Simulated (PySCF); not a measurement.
# H6O4P2Si2: what the fields show

| atom | x (Å) | y (Å) | z (Å) |
| --- | --- | --- | --- |
| Si | 0.3113 | -1.7990 | -0.2703 |
| P | 1.0410 | 0.0300 | -1.5960 |
| Si | -1.1746 | -0.0737 | -1.8127 |
| O | 0.2304 | -1.0001 | 1.2553 |
| P | 0.1092 | 0.5723 | 1.5619 |
| O | -0.8210 | 1.2632 | 0.6413 |
| O | -0.2911 | 0.6382 | 3.0997 |
| O | 1.6167 | 1.1203 | 1.5655 |
| H | 1.3353 | -0.8121 | -2.7099 |
| H | -2.0206 | 1.1116 | -1.5661 |
| H | -1.5528 | -0.7917 | -3.0671 |
| H | -1.4845 | -1.2122 | -0.7615 |
| H | 0.1964 | 0.0074 | 3.6449 |
| H | 1.9138 | 1.2803 | 0.6543 |

Geometry: PBE0-D3(BJ)/def2-SVP.

All numbers below come from PBE0/pcSseg-1, SCF density, gas phase, non-relativistic in PySCF 2.14.0.

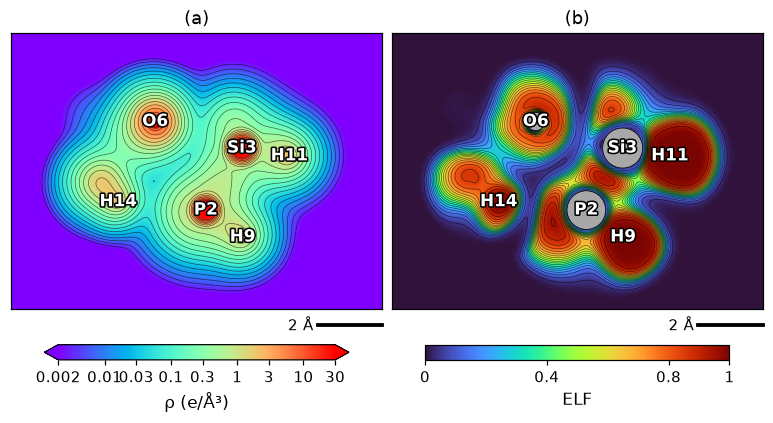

Figure 1. (a) electron density; (b) electron localisation function on the plane of atoms P2, Si3 and H11. Grey discs cover the atomic cores in the ELF map.

Q: Describe what can be read from this map.

A:
- Atoms in the plane: P, Si, O and H.
- Si–P (2.23 Å): ρ is about 0.74 e/Å³ halfway; the ELF peaks at about 0.95 between the atoms: a covalent bond.
- P–H (1.43 Å): ρ at the midpoint is about 1 e/Å³; the ELF climbs to about 1 towards the hydrogen, as it does in any bond to H.
- The ELF also peaks beside P2, O8 and O6, away from the bonds: lone-pair regions.

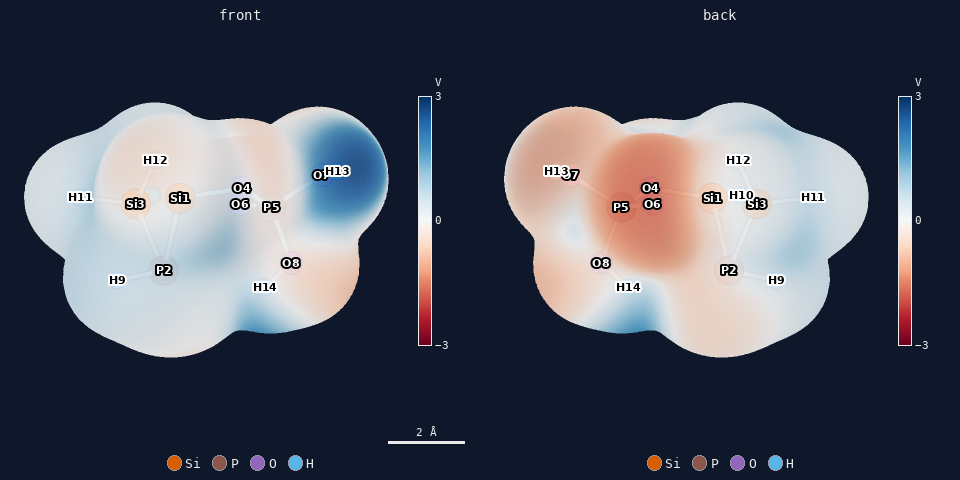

Figure 2. The molecular electrostatic potential painted on the density surface at 0.001 e/bohr³, seen from the front and from behind; the colour scale runs from red (negative) to blue (positive).

Q: Describe the electrostatic potential map.

A: The most negative region (about −1.6 V) lies over O6, the most positive (about +2.5 V) over H13. O6 is a likely acceptor of a hydrogen bond.

Timing: the PBE0/pcSseg-1 NMR shielding run behind this (14 atoms in its input) took 37 s of wall time on one thread of Intel Xeon Platinum 8488C, with a peak memory of 1.1 GiB. The host was shared with other jobs, which can slow a run.
